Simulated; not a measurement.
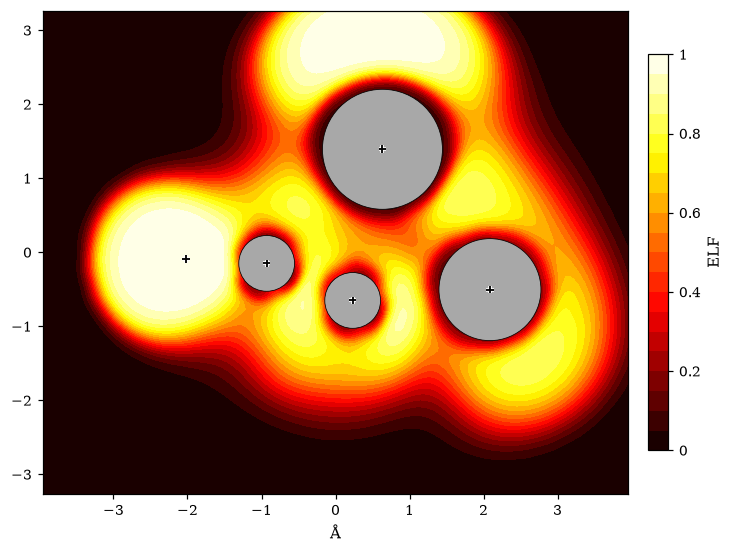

The electron localisation function on a plane through atoms (crosses mark nuclei in the plane; grey discs cover the cores).

Computed with isolated molecule in a Gaussian basis; Kohn-Sham density functional theory, functional PBE0.

Candidates:
A. CHOSi (SMILES O=C=[SiH+]) (charge +1)
B. C$_{2}$H$_{6}$FGa (SMILES [CH3][GaH][CH2]F)
C. C$_{2}$HAlSe (SMILES [CH]1[C]2=[Se+][Al]12) (charge +1, doublet)

Q: Which candidate gave the map?

A: Candidate C: C$_{2}$HAlSe on the molecular plane, which holds C, Al, Se and H. C–C (1.27 Å): the ELF peaks at about 0.85 between the atoms (a multiple bond). C–Se (1.86 Å): the ELF peaks at about 0.90 between the atoms: a covalent bond.

Run times: 3 timed runs behind this took 4.8 to 57 s of wall time each, on 1 to 2 threads of AMD EPYC (Zen 3) or Intel Xeon at 2.5 GHz (Skylake/Cascade Lake). Shared hosts; development build.
